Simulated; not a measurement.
```xyz
11

C    -1.2009   -1.5977    0.1723
O    -0.9314   -0.4044   -0.5209
Mo    0.0151    1.1313   -0.1056
N     1.8880    0.8747   -0.4365
O    -0.5328    2.3784   -1.0772
S    -0.2428    1.5320    1.9602
H    -0.3192   -2.2460    0.1733
H    -1.4878   -1.3846    1.2067
H    -2.0193   -2.1146   -0.3341
H     2.5531    0.5627    0.2547
H     2.3433    1.2111   -1.2724
```

Geometry: PBE0-D4/def2-TZVP; core potentials replace the inner electrons of Mo.

Method: RKS PBE0-D4/def2-TZVPP.

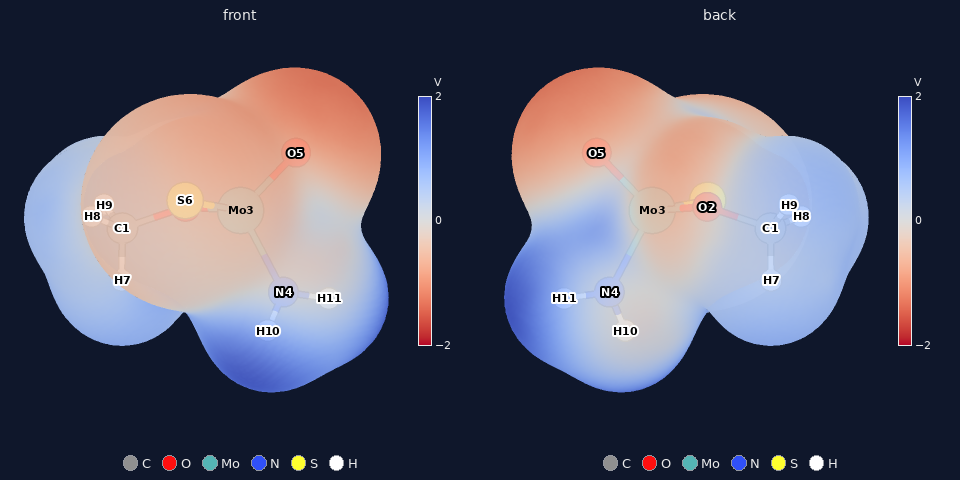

CH5MoNO2S. The molecular electrostatic potential painted on the density surface at 0.001 e/bohr³, seen from the front and from behind; the colour scale runs from red (negative) to blue (positive).

Q: Describe the electrostatic potential map.

A: The most negative region (about −1.2 V) lies over O5, the most positive (about +1.8 V) over H10 and H11. O5 is a likely acceptor of a hydrogen bond.

Timing: the PBE0-D4/def2-TZVPP single point behind this (11 atoms in its input) needed 3.5 s on 4 threads of Intel Xeon 6975P-C. Command: `dft run in.yaml --threads 4 --pin off --events-out ev --progress --plain --max-ram 11315MiB`. The host was shared, and the program was a development build.
